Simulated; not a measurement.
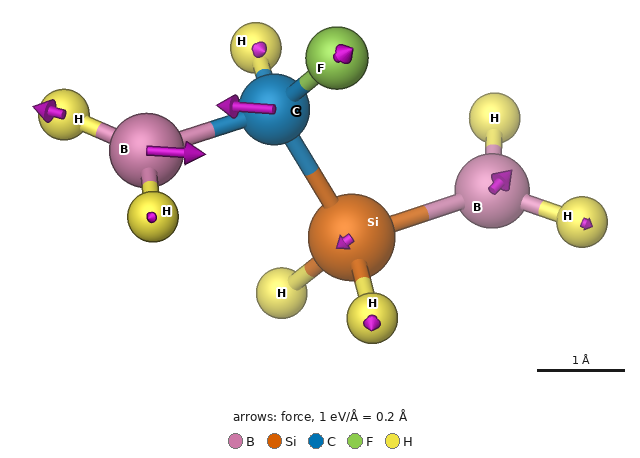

Starting geometry of CH7B2FSi with the computed forces as purple arrows. Style: ball-and-stick. Shown at a tilt.

The run was meant to prepare an end point of a later path (torsion) calculation, from a guessed geometry; whether the relaxed structure still is that end point isn't judged here.

All numbers below come from an electronic-structure code, RKS r2SCAN/def2-SVP.

Input file:
```yaml
crystal:
  periodic: [false, false, false]
  atoms:
    - { symbol: B, position_ang: [-1.5172, -0.0231, 1.7575] }
    - { symbol: Si, position_ang: [-0.2019, -0.6801, 0.5599] }
    - { symbol: C, position_ang: [0.2753, 0.6459, -0.673] }
    - { symbol: B, position_ang: [1.5202, 0.0952, -1.6161] }
    - { symbol: F, position_ang: [-0.7833, 1.009, -1.4354] }
    - { symbol: H, position_ang: [-1.3366, 0.9811, 2.4166] }
    - { symbol: H, position_ang: [-2.6021, -0.4881, 1.7907] }
    - { symbol: H, position_ang: [-0.6908, -1.8239, -0.1714] }
    - { symbol: H, position_ang: [0.9732, -1.0683, 1.3986] }
    - { symbol: H, position_ang: [0.6914, 1.5284, -0.0817] }
    - { symbol: H, position_ang: [1.2241, -0.8459, -2.2881] }
    - { symbol: H, position_ang: [2.5247, 0.6147, -1.6235] }
basis:
  gaussian: { orbitals: def2-SVP }
hamiltonian:
  xc: r2scan
relax:
  f_tol: 0.015
  max_steps: 40
```

Launched with:
```bash
dft run input.yaml --threads 2 --pin off --max-ram 3072MiB --backend cpu --events-out ev --progress --plain --runs-dir out
```

Is this structure relaxed? If not, where do the atoms go?

Answer. It isn't relaxed: the largest force vector, on C3, is 3.76 eV/Å. The final displacements have little in common with the starting forces (cosine between the two patterns 0.00). Over 25 accepted moves (27 points after the start) the energy falls by 98.3 kJ/mol. The largest force component goes from 3.7 to 0.0035 eV/Å. The line search rejected the trial steps at points 19, 25 of the run, counted from 0. The largest move after the best rigid fit is that of H7, 1.26 Å. By element the largest moves are H 1.26 Å, F 1.17 Å, B 0.72 Å, Si 0.56 Å, C 0.39 Å. Some distances before and after: B1–F5 3.435 → 1.843 Å, C3–B4 1.656 → 1.504 Å, B1–Si2 1.896 → 2.025 Å, C3–F5 1.354 → 1.483 Å. Bond angles that change, for instance: B1–Si2–C3 110.3° → 79.3°, B1–Si2–H9 106.3° → 125.1°, B4–C3–H10 106.2° → 124.9°. Among other motions, groups turn about Si2–C3 by about 50°.

Timing: the r2SCAN/def2-SVP relaxation behind this (12 atoms in its input) needed 1.8 min of wall time on 2 threads of Intel Xeon Platinum 8375C (Ice Lake), with a peak memory of 0.2 GiB. The host was shared, so the time is rough. The program was a development build.
